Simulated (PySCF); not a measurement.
```xyz
2

Ca    0.0000    0.0000   -0.5214
O     0.0000    0.0000    1.3026
```

Computed with PBE0/aug-pcseg-1, non-relativistic, at a bond length of 1.824 Å (PySCF 2.14.0).

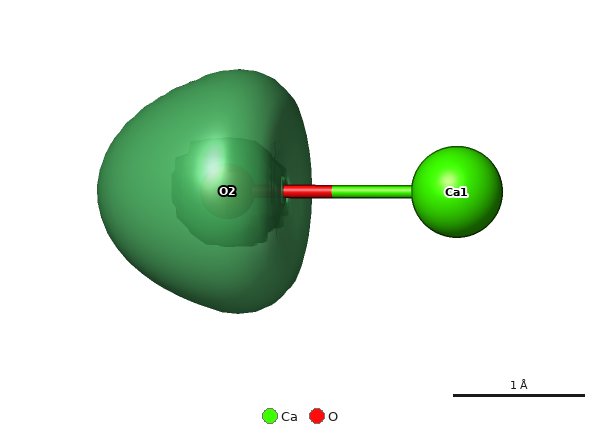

CaO. Isosurface of the ELF at 0.75 (green), seen from one side. Only the valence region is drawn (cores and ρ < 0.01 e/Å³ removed).

What do the ELF domains correspond to?

At this value the surface marks out one region wrapped around O (its valence shell).

Values along some short contacts:
Ca–O (1.82 Å): the ELF peaks at about 0.85 in the valence shell of O, 0.5 Å from its nucleus, and drops to about 0.25 between the two atoms: a largely ionic contact.
